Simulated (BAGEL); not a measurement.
# HF/3-21G (density fitting with qzvpp-jkfit) run of GeH2BrCl (SMILES [Cl][GeH2][Br])

Aim: the energy change on altering one bond length of GeH2BrCl at HF/3-21G (density fitting with qzvpp-jkfit), from 2 runs. 

Program for the calculation: BAGEL 1.2.2.

### Step 1. The structure to begin with

GeH2BrCl has 5 atoms, charge 0, and is taken as a singlet. SMILES: `[Cl][GeH2][Br]`. The coordinates come from a PBE0-D4/def2-TZVP relaxation.

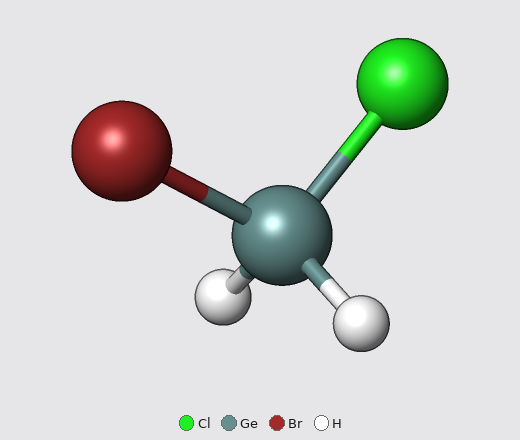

Viewed from a chosen angle; chlorine green, germanium teal, bromine red, hydrogen white.

### Step 2. A single-point energy at HF/3-21G (density fitting with qzvpp-jkfit)

Input file calc.json:

```json
{ "bagel" : [

{
  "title" : "molecule",
  "basis" : "3-21g",
  "df_basis" : "qzvpp-jkfit",
  "angstrom" : true,
  "geometry" : [
    { "atom" : "Cl", "xyz" : [   -1.724600,    0.413900,    1.007300 ] },
    { "atom" : "Ge", "xyz" : [    0.005200,    0.029700,   -0.194800 ] },
    { "atom" : "Br", "xyz" : [    1.631600,   -0.892800,    1.133200 ] },
    { "atom" : "H", "xyz" : [   -0.380900,   -0.993400,   -1.263200 ] },
    { "atom" : "H", "xyz" : [    0.518600,    1.369000,   -0.723800 ] }
  ]
},
{ "title" : "hf" },
{ "title" : "print", "file" : "orbitals.molden", "orbitals" : true }

]}
```

Run with:

```sh
$ BAGEL_NUM_THREADS=1 BAGEL calc.json > calc.out
```

The program printed:

```text
* using 1 threads per process

  ===============================================================
  ===============================================================

  *** Geometry ***

  { "atom" : "Cl", "xyz" : [     -3.259022,      0.782158,      1.903521 ] },
  { "atom" : "Ge", "xyz" : [      0.009827,      0.056125,     -0.368119 ] },
  { "atom" : "Br", "xyz" : [      3.083277,     -1.687147,      2.141438 ] },
  { "atom" : "H", "xyz" : [     -0.719797,     -1.877254,     -2.387102 ] },
  { "atom" : "H", "xyz" : [      0.980012,      2.587035,     -1.367784 ] },

  Number of auxiliary basis functions:      696

  Since a DF basis is specified, we compute 2- and 3-index integrals:
    o Being stored without compression. Storage requirement is 0.021 GB

  Number of basis functions:       61
  Number of electrons      :       86

    * METHOD: MOLECULE                             0.93

  *** RHF ***

  === Nuclear Repulsion ===
   520.4430931462

      * DIIS with orbital gradients will be used.

  === RHF iteration (3-21g) ===
      0      -5083.84648723          0.00776575           0.34
      1      -5083.90337558          0.00271373           0.32
      2      -5083.90930347          0.00044501           0.28
      3      -5083.90953896          0.00008219           0.25
      4      -5083.90954938          0.00002754           0.32
      5      -5083.90955078          0.00000691           0.32
      6      -5083.90955086          0.00000101           0.25
      7      -5083.90955087          0.00000017           0.23
      8      -5083.90955087          0.00000005           0.23
      9      -5083.90955087          0.00000001           0.24
     10      -5083.90955087          0.00000000           0.24
    * SCF iteration converged.

    * Permanent dipole moment:
           (   -0.325620,    -0.141954,     1.164665) a.u.

    * METHOD: HF                                   3.66

    * METHOD: PRINT                                0.01

  ===============================================================
```

Run time: 5.1 s. Hardware: 1 thread of Intel Xeon at 2.50GHz (Skylake/Cascade Lake), shared host.

### Step 3. The distorted shape at the same level

Input file input.json:

```json
{ "bagel" : [

{
  "title" : "molecule",
  "basis" : "3-21g",
  "df_basis" : "qzvpp-jkfit",
  "angstrom" : true,
  "geometry" : [
    { "atom" : "Cl", "xyz" : [      -2.537781,       0.875139,       0.343316 ] },
    { "atom" : "Ge", "xyz" : [      -0.807981,       0.490939,      -0.858784 ] },
    { "atom" : "Br", "xyz" : [       1.631600,      -0.892800,       1.133200 ] },
    { "atom" : "H", "xyz" : [      -1.194081,      -0.532161,      -1.927184 ] },
    { "atom" : "H", "xyz" : [      -0.294581,       1.830239,      -1.387784 ] }
  ]
},

{
  "title" : "hf"
},

{
  "title" : "print",
  "file" : "orbitals.molden",
  "orbitals" : true
}

]}
```

Run with:

```sh
$ BAGEL_NUM_THREADS=1 BAGEL input.json > input.out
```

The program printed:

```text
* using 1 threads per process

  ===============================================================
  ===============================================================

  *** Geometry ***

  { "atom" : "Cl", "xyz" : [     -4.795711,      1.653773,      0.648773 ] },
  { "atom" : "Ge", "xyz" : [     -1.526863,      0.927740,     -1.622867 ] },
  { "atom" : "Br", "xyz" : [      3.083277,     -1.687147,      2.141438 ] },
  { "atom" : "H", "xyz" : [     -2.256486,     -1.005639,     -3.641850 ] },
  { "atom" : "H", "xyz" : [     -0.556677,      3.458650,     -2.622532 ] },

  Number of auxiliary basis functions:      696

  Since a DF basis is specified, we compute 2- and 3-index integrals:
    o Being stored without compression. Storage requirement is 0.021 GB

  Number of basis functions:       61
  Number of electrons      :       86

    * METHOD: MOLECULE                             0.96

  *** RHF ***

  === Nuclear Repulsion ===
   412.4535877511

      * DIIS with orbital gradients will be used.

  === RHF iteration (3-21g) ===
      0      -5083.68573455          0.00991055           0.28
      1      -5083.78703406          0.00579118           0.28
      2      -5083.81685892          0.00085735           0.28
      3      -5083.81794659          0.00022391           0.28
      4      -5083.81803697          0.00008259           0.27
      5      -5083.81804921          0.00001855           0.29
      6      -5083.81805019          0.00000269           0.27
      7      -5083.81805021          0.00000077           0.27
      8      -5083.81805021          0.00000030           0.27
      9      -5083.81805021          0.00000016           0.28
     10      -5083.81805021          0.00000007           0.27
     11      -5083.81805021          0.00000004           0.24
     12      -5083.81805021          0.00000002           0.31
     13      -5083.81805021          0.00000000           0.29
    * SCF iteration converged.

    * Permanent dipole moment:
           (    0.843242,    -0.772890,     1.978755) a.u.

    * METHOD: HF                                   4.60

    * METHOD: PRINT                                0.01

  ===============================================================
```

It took 6.3 s on 1 thread of Intel Xeon at 2.50GHz (Skylake/Cascade Lake), shared host.

### Step 4. Outcome

At HF/3-21G (density fitting with qzvpp-jkfit):

| quantity | value |
| --- | --- |
| first shape: total energy | -5083.90955 Eh |
| first shape: dipole moment | 3.09 D |
| first shape: HOMO energy | -11.55 eV |
| first shape: LUMO energy | 2.56 eV |
| first shape: HOMO–LUMO gap | 14.11 eV |
| distorted shape: total energy | -5083.81805 Eh |
| distorted shape: dipole moment | 5.81 D |
| distorted shape: HOMO energy | -9.68 eV |
| distorted shape: LUMO energy | -1.70 eV |
| distorted shape: HOMO–LUMO gap | 7.98 eV |
| energy change with the Ge2–Br3 bond stretched from 2.293 to 3.440 Å | 2.490 eV |

In words: With the Ge2–Br3 bond stretched from 2.293 to 3.440 Å the energy rises by 2.49 eV (240 kJ/mol). The first shape isn't relaxed at this level, so the change isn't measured from a minimum. A restricted reference can't describe the breaking bond well at this length.
